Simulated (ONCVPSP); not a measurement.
## Run report: Au, pseudopotential generation

Gold (Au, Z = 79), core [Kr] 4d10 4f14, reference valence 5s2 5p6 5d8 (an ion of charge +3), valence charge 19. Computed at this level: ONCV potential, PBE, scalar-relativistic, made with ONCVPSP 4.0.1.

**The input**
```
# ATOM AND REFERENCE CONFIGURATION
# atsym  z   nc   nv     iexc    psfile
  Au 79.00   10    3        4      upf
#
#   n    l    f
    1    0    2.00
    2    0    2.00
    2    1    6.00
    3    0    2.00
    3    1    6.00
    3    2   10.00
    4    0    2.00
    4    1    6.00
    4    2   10.00
    4    3   14.00
    5    0    2.00
    5    1    6.00
    5    2    8.00
#
# PSEUDOPOTENTIAL AND OPTIMIZATION
# lmax
    2
#
#   l,   rc,      ep,       ncon, nbas, qcut
    0    1.05    0.00    3    7    6.60
    1    1.60    0.00    3    6    8.10
    2    1.90    0.00    4    9    9.40
#
# LOCAL POTENTIAL
# lloc, lpopt,  rc(5),   dvloc0
    4    5    1.00    5.00
#
# VANDERBILT-KLEINMAN-BYLANDER PROJECTORs
# l, nproj, debl
    0    2    1.70
    1    3    0.50
    2    2    3.40
#
# MODEL CORE CHARGE
# icmod, fcfact, rcfact
    2    0.65    0.60
#
# LOG DERIVATIVE ANALYSIS
# epsh1, epsh2, depsh
   -7.00    5.00    0.04
#
# OUTPUT GRID
# rlmax, drl
    6.00    0.01
#
# TEST CONFIGURATIONS
# ncnf
    4
# nvcnf
#   n    l    f
    4
    5    0    2.00
    5    1    6.00
    5    2   10.00
    6    0    1.00
#
    3
    5    0    2.00
    5    1    6.00
    5    2   10.00
#
    3
    5    0    2.00
    5    1    6.00
    5    2    9.00
#
    4
    5    0    2.00
    5    1    6.00
    5    2   10.00
    6    0    0.50
#
```

Hardware: 1 CPU thread, shared host.

Launched with:
```bash
oncvpsp.x < Au.dat > Au.out
```

**The program's output (extracts)**
```
ONCVPSP  (Optimized Norm-Conservinng Vanderbilt PSeudopotential)
scalar-relativistic version 4.0.1

#   n    l    f        energy (Ha)
    1    0    2.00    -2.9702770E+03
    2    0    2.00    -5.2517380E+02
    2    1    6.00    -4.5411922E+02
    3    0    2.00    -1.2498366E+02
    3    1    6.00    -1.0437852E+02
    3    2   10.00    -8.2392472E+01
    4    0    2.00    -2.8181947E+01
    4    1    6.00    -2.1426871E+01
    4    2   10.00    -1.3323102E+01
    4    3   14.00    -4.3267358E+00
    5    0    2.00    -5.3159918E+00
    5    1    6.00    -3.5161866E+00
    5    2    8.00    -1.4930647E+00

Reference configufation results
  iterations    21
  all-electron total energy (Ha)   -1.90095003D+04

Begin loop to  construct optimized pseudo wave functions
and semi-local pseudopoentials for all angular momenta

WARNING wellstate: negative energy specified for n= 6 l=  0
WARNING scattering state with energy  0.25000000
WARNING will be used for the first projector

   Wellstate for l =  0  n =  8
     eigenvalue =   0.2500
     asymptotic potential =   0.7500
     half-point radius =  4.8577

Calculating optimized projector #   1

 for l=   0

    Fraction of norm inside rc  0.696296
    Optimizing pswf for qcut=   6.59 a_B^-1,  ecut=  21.72 Ha
    Residual kinetic energy error=  1.95D-02 Ha

    Energy error per electron        Cutoff
         Ha          eV             Ha
         0.01000     0.27211       35.51
         0.00100     0.02721      124.44

Calculating optimized projector #   2

 for l=   0

    Fraction of norm inside rc  0.013421
    Optimizing pswf for qcut=   6.59 a_B^-1,  ecut=  21.72 Ha
    Residual kinetic energy error=  2.84D-03 Ha

    Energy error per electron        Cutoff
         Ha          eV             Ha
         0.01000     0.27211       16.85
         0.00100     0.02721       26.85
         0.00010     0.00272       79.26
         0.00001     0.00027      139.06

WARNING wellstate: negative energy specified for n= 6 l=  1
WARNING scattering state with energy  0.25000000
WARNING will be used for the first projector

   Wellstate for l =  1  n =  7
     eigenvalue =   0.2500
     asymptotic potential =   0.7500
     half-point radius =  2.7671

   Wellstate for l =  1  n =  8
     eigenvalue =   0.7500
     asymptotic potential =   1.2500
     half-point radius =  4.4256

Calculating optimized projector #   1

 for l=   1

    Fraction of norm inside rc  0.922208
    Optimizing pswf for qcut=   8.10 a_B^-1,  ecut=  32.78 Ha
    Residual kinetic energy error=  3.17D-06 Ha

    Energy error per electron        Cutoff
         Ha          eV             Ha
         0.01000     0.27211       11.77
         0.00100     0.02721       14.68
         0.00010     0.00272       24.58
         0.00001     0.00027       29.70

Calculating optimized projector #   2

 for l=   1

    Fraction of norm inside rc  0.035750
    Optimizing pswf for qcut=   8.10 a_B^-1,  ecut=  32.78 Ha
    Residual kinetic energy error=  2.96D-06 Ha

    Energy error per electron        Cutoff
         Ha          eV             Ha
         0.01000     0.27211        9.50
         0.00100     0.02721       13.00
         0.00010     0.00272       24.33
         0.00001     0.00027       30.03

Calculating optimized projector #   3

 for l=   1

    Fraction of norm inside rc  0.034979
    Optimizing pswf for qcut=   8.10 a_B^-1,  ecut=  32.78 Ha
    Residual kinetic energy error=  3.50D-06 Ha

    Energy error per electron        Cutoff
         Ha          eV             Ha
         0.01000     0.27211        9.79
         0.00100     0.02721       13.36
         0.00010     0.00272       24.90
         0.00001     0.00027       30.51

   Wellstate for l =  2  n =  8
     eigenvalue =   1.9069
     asymptotic potential =   2.4069
     half-point radius =  3.9311

Calculating optimized projector #   1

 for l=   2

    Fraction of norm inside rc  0.823341
    Optimizing pswf for qcut=   9.40 a_B^-1,  ecut=  44.16 Ha
    Residual kinetic energy error=  2.73D-09 Ha

    Energy error per electron        Cutoff
         Ha          eV             Ha
         0.01000     0.27211       17.39
         0.00100     0.02721       22.76
         0.00010     0.00272       27.65
         0.00001     0.00027       32.04

Calculating optimized projector #   2

 for l=   2

    Fraction of norm inside rc  0.063111
    Optimizing pswf for qcut=   9.40 a_B^-1,  ecut=  44.16 Ha
    Residual kinetic energy error=  1.87D-09 Ha

    Energy error per electron        Cutoff
         Ha          eV             Ha
         0.01000     0.27211       15.35
         0.00100     0.02721       20.69
         0.00010     0.00272       25.50
         0.00001     0.00027       29.54

Construct Vanderbilt / Kleinmman-Bylander projectors

B matrix Hermiticity error, ll=   0
   1   2    6.9375E-04

  Orthonormal projector coefficients  2.1067E+01  4.9893E+00

B matrix Hermiticity error, ll=   1
   1   2   -4.2080E-04
   1   3    4.5689E-04
   2   3    1.5393E-05

  Orthonormal projector coefficients  1.3689E+01  3.8951E+00  6.4015E-01

B matrix Hermiticity error, ll=   2
   1   2    2.8853E-04

  Orthonormal projector coefficients  5.6049E+00  8.6957E-01

Model core correction analysis
  based on d2Exc/dn_idn_j

d2excae - all-electron derivatives

   -3.030430D-02   -2.616812D-02   -1.501659D-02
   -2.616818D-02   -2.567597D-02   -1.843400D-02
   -1.501661D-02   -1.843397D-02   -2.095647D-02

d2excps - pseudofunction derivatives with no core correction

   -4.403100D-02   -3.594901D-02   -1.898330D-02
   -3.594985D-02   -3.177525D-02   -2.061448D-02
   -1.898378D-02   -2.061454D-02   -2.197985D-02

rms 2nd derivative error    7.141429E-03

amplitude prefactor, scale prefactor
   16.2006    1.1130

d2excps - pseudofunction derivatives with core correction

   -2.894317D-02   -2.546221D-02   -1.613080D-02
   -2.546231D-02   -2.441561D-02   -1.866422D-02
   -1.613087D-02   -1.866417D-02   -2.157719D-02

rms 2nd derivative error    9.075037E-04

Pseudoatom total energy -135.321720

Diagnostic tests using Vanderbilt-Kleinman-Bylander pseudopotentials
  1 or more projectors used as specified by nproj input data

   l    rcore       rmatch      e in        delta e   norm test  slope test

   0   1.0550770   1.0871114  -5.3159918   0.0003501   1.0002920   1.0004868
   0   1.0550770   1.0871114   0.2500000  -0.0000371   1.0010887   1.0010887

   1   1.6037727   1.6524667  -3.5161866   0.0000065   1.0002397   1.0002465
   1   1.6037727   1.6524667   0.2500000   0.0001126   1.0003828   1.0003828
   1   1.6037727   1.6524667   0.7500000   0.0001336   1.0003810   1.0003810

   2   1.9075865   1.9655050  -1.4930647  -0.0000015   1.0001020   1.0001174
   2   1.9075865   1.9655050   1.9069353   0.0000768   1.0002480   1.0002480

 Testing for bound ghosts
   n   l    E NL Schr. Eq   E Basis Diag.   E Cutoff

   1   0       -5.315642       -5.315655    169.19

   2   1       -3.516180       -3.516173     87.19

   3   2       -1.493066       -1.493032    122.04

 Testing for highly-localized positive-energy ghosts
       l    <radius>/rc     E Basis Diag.   E Cutoff

       0        0.452738        7.715254    169.19  WARNING - GHOST(+)

Test configuration 0

   n   l     f        eae           eps        diff
   1   0  2.0000-2970.27701397
   2   0  2.0000 -525.17380356
   2   1  6.0000 -454.11921575
   3   0  2.0000 -124.98366221
   3   1  6.0000 -104.37851569
   3   2 10.0000  -82.39247151
   4   0  2.0000  -28.18194718
   4   1  6.0000  -21.42687137
   4   2 10.0000  -13.32310224
   4   3 14.0000   -4.32673582
   5   0  2.0000   -5.31599183   -5.31564175    3.50D-04
   5   1  6.0000   -3.51618655   -3.51618003    6.52D-06
   5   2  8.0000   -1.49306472   -1.49306623   -1.51D-06

    Total energies and differences
      AE_ref= -1.90095003D+04  AE_tst= -1.90095003D+04  dif=  0.00D+00
      PS_ref= -1.35321720D+02  PS_tst= -1.35321720D+02  dif=  2.84D-14
      PSP excitation error= -2.84D-14

Test configuration 1

   n   l     f        eae           eps        diff
   1   0  2.0000-2968.92589778
   2   0  2.0000 -523.82239757
   2   1  6.0000 -452.76777819
   3   0  2.0000 -123.63495332
   3   1  6.0000 -103.02982059
   3   2 10.0000  -81.04334170
   4   0  2.0000  -26.83501075
   4   1  6.0000  -20.08010982
   4   2 10.0000  -11.97652401
   4   3 14.0000   -2.98117312
   5   0  2.0000   -3.98249004   -3.98181924    6.71D-04
   5   1  6.0000   -2.19696170   -2.19643948    5.22D-04
   5   2 10.0000   -0.25273410   -0.25273502   -9.19D-07
   6   0  1.0000   -0.21176012   -0.21188690   -1.27D-04

    Total energies and differences
      AE_ref= -1.90095003D+04  AE_tst= -1.90118705D+04  dif= -2.37D+00
      PS_ref= -1.35321720D+02  PS_tst= -1.37692477D+02  dif= -2.37D+00
      PSP excitation error=  6.17D-04

Test configuration 2

   n   l     f        eae           eps        diff
   1   0  2.0000-2969.23845579
   2   0  2.0000 -524.13205489
   2   1  6.0000 -453.07748944
   3   0  2.0000 -123.94533868
   3   1  6.0000 -103.34021348
   3   2 10.0000  -81.35347159
   4   0  2.0000  -27.14592613
   4   1  6.0000  -20.39101133
   4   2 10.0000  -12.28732625
   4   3 14.0000   -3.29206627
   5   0  2.0000   -4.29519845   -4.29518353    1.49D-05
   5   1  6.0000   -2.51159431   -2.51133443    2.60D-04
   5   2 10.0000   -0.56330305   -0.56327346    2.96D-05

    Total energies and differences
      AE_ref= -1.90095003D+04  AE_tst= -1.90115247D+04  dif= -2.02D+00
      PS_ref= -1.35321720D+02  PS_tst= -1.37346397D+02  dif= -2.02D+00
      PSP excitation error=  3.05D-04

Test configuration 3

   n   l     f        eae           eps        diff
   1   0  2.0000-2969.72618425
   2   0  2.0000 -524.62115712
   2   1  6.0000 -453.56656093
   3   0  2.0000 -124.43344283
   3   1  6.0000 -103.82830940
   3   2 10.0000  -81.84179869
   4   0  2.0000  -27.63340372
   4   1  6.0000  -20.87845512
   4   2 10.0000  -12.77477372
   4   3 14.0000   -3.77917787
   5   0  2.0000   -4.77767282   -4.77740552    2.67D-04
   5   1  6.0000   -2.98759060   -2.98729654    2.94D-04
   5   2  9.0000   -1.00452237   -1.00446805    5.43D-05

    Total energies and differences
      AE_ref= -1.90095003D+04  AE_tst= -1.90107453D+04  dif= -1.24D+00
      PS_ref= -1.35321720D+02  PS_tst= -1.36566936D+02  dif= -1.25D+00
      PSP excitation error=  2.42D-04

Test configuration 4

   n   l     f        eae           eps        diff
   1   0  2.0000-2969.07622822
   2   0  2.0000 -523.97139902
   2   1  6.0000 -452.91680360
   3   0  2.0000 -123.78431992
   3   1  6.0000 -103.17919078
   3   2 10.0000  -81.19258655
   4   0  2.0000  -26.98464246
   4   1  6.0000  -20.22973741
   4   2 10.0000  -12.12610851
   4   3 14.0000   -3.13081005
   5   0  2.0000   -4.13307867   -4.13270687    3.72D-04
   5   1  6.0000   -2.34855762   -2.34815247    4.05D-04
   5   2 10.0000   -0.40282954   -0.40281975    9.79D-06
   6   0  0.5000   -0.34454475   -0.34472043   -1.76D-04

    Total energies and differences
      AE_ref= -1.90095003D+04  AE_tst= -1.90117318D+04  dif= -2.23D+00
      PS_ref= -1.35321720D+02  PS_tst= -1.37553703D+02  dif= -2.23D+00
      PSP excitation error=  4.85D-04
```

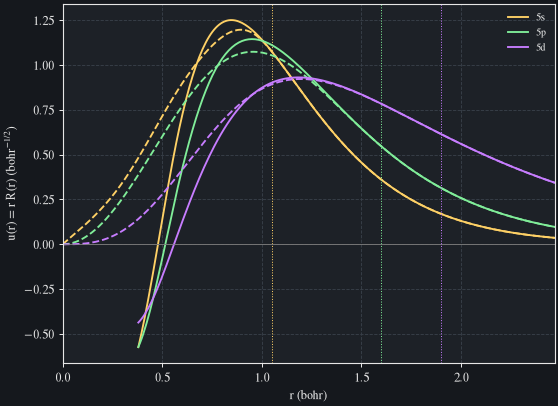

*All-electron valence functions (solid) with their pseudo partners (dashed). Dotted lines mark the matching radii. The innermost oscillations of some all-electron curves aren't drawn.*

Pseudo-waves: 5s has no node; 5p has no node; 5d has no node.

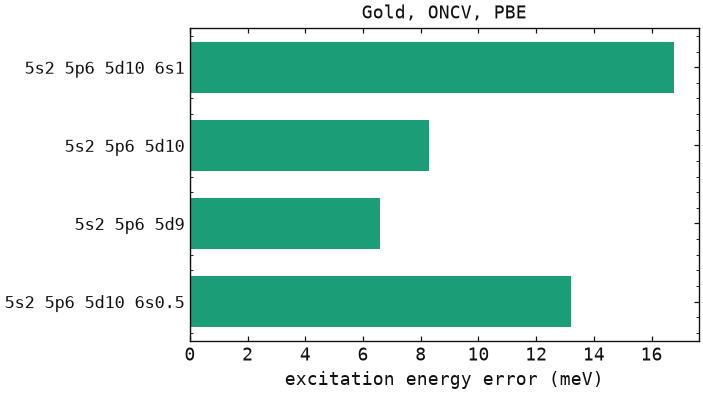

*Errors, all-electron minus pseudo, of the energies of valence configurations relative to the unpolarised reference 5s2 5p6 5d8.*

- Worst configuration: 5s2 5p6 5d10 6s1 (neutral): the error is +17 meV on an all-electron energy of -64.49 eV relative to the reference, or 0.026 %.
- Errors in meV: 5s2 5p6 5d10 6s1: +17; 5s2 5p6 5d10: +8.3; 5s2 5p6 5d9: +6.6; 5s2 5p6 5d10 6s0.5: +13.
- Configurations within 10 meV and within 50 meV: 2 and 4 of 4.

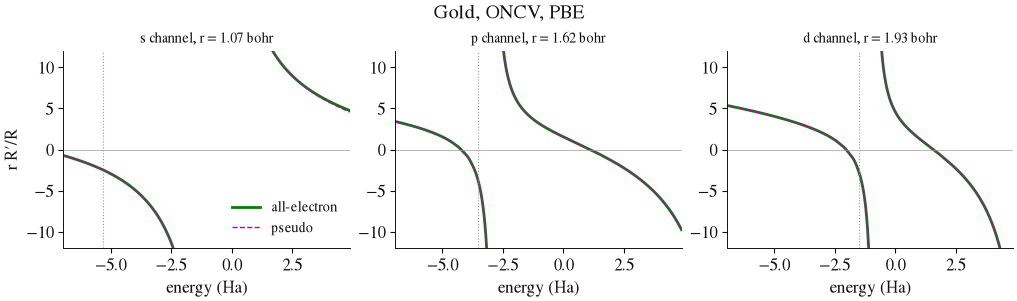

*Logarithmic derivatives r R′/R at the test radius against energy, all-electron atom (solid) and pseudo-atom (dashed). Here R(r) is the radial function. The dotted line marks the reference energy of the channel. Not drawn: f: not judged.*

- Zeros of the logarithmic derivative: s: all-electron nowhere, pseudo nowhere; p: all-electron -4.2 and 1.1 Ha, pseudo -4.2 and 1.1 Ha; d: all-electron -2.0 and 1.6 Ha, pseudo -2.0 and 1.6 Ha.
- Ghost states: the plot shows none: pseudo and all-electron curves have the same branches in all channels drawn. The separate test gives: no bound ghost flagged; GHOST(+) flagged for s at 209.9 eV.
- Poles, where the radial function vanishes at the test radius: s: all-electron at -0.6 Ha, pseudo at -0.6 Ha; p: all-electron at -2.9 Ha, pseudo at -2.9 Ha; d: all-electron at -0.9 Ha, pseudo at -0.9 Ha.

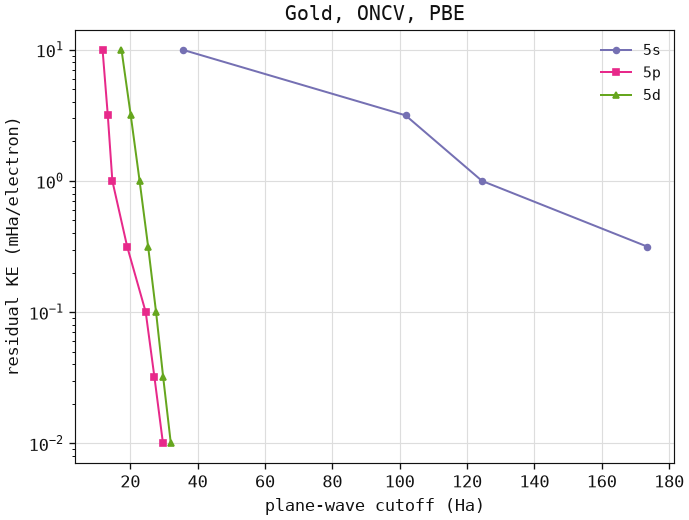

*Residual kinetic energy of the pseudo-waves (the first of each channel, and further valence shells) beyond the plane-wave cutoff, as the generator prints it.*

- Cutoffs for 1 mHa per electron: 5s: 124 Ha; 5d: 23 Ha; 5p: 15 Ha.
- Hardest wave at 1 mHa per electron: 5s, with rc = 1.05 bohr and qcut = 6.6 1/bohr. The optimisation minimises, but can't always remove, the kinetic energy above qcut²/2 = 21.8 Ha, and a larger rc would as a rule soften the wave at some cost in transferability.
- Cutoffs for the occupied states: 124 Ha for 1 mHa and more than the generator's table reaches for 0.1 mHa per electron. The first is set by 5s.

**Results in brief**

- outcome: generated
- cutoffs needed: 124 Ha and more than the generator's table reaches (the cutoffs at which the residual kinetic energy of the hardest occupied pseudo-wave falls to 1 and 0.1 mHa per electron)
- ghost test: no bound ghost flagged; GHOST(+) flagged for s at 209.9 eV
- largest excitation error: +17 meV (all-electron minus pseudo) for 5s2 5p6 5d10 6s1, out of 4 test configurations
- rms error of d²Exc/dni dnj: 7.14 mHa without and 0.91 mHa with the model core
- range over which the phases arctan(r R′/R) at the test radius agree within 0.05 rad (a looser test near the poles than one of phase shifts): s: over the whole range computed; p: over the whole range computed; d: over the whole range computed; f: not judged, local potential alone
- wall time: 6.2 s

**Notes**

Warnings of the program, in the generation or the tests: wellstate: negative energy specified for n= 6 l= 0; wellstate: negative energy specified for n= 6 l= 1.
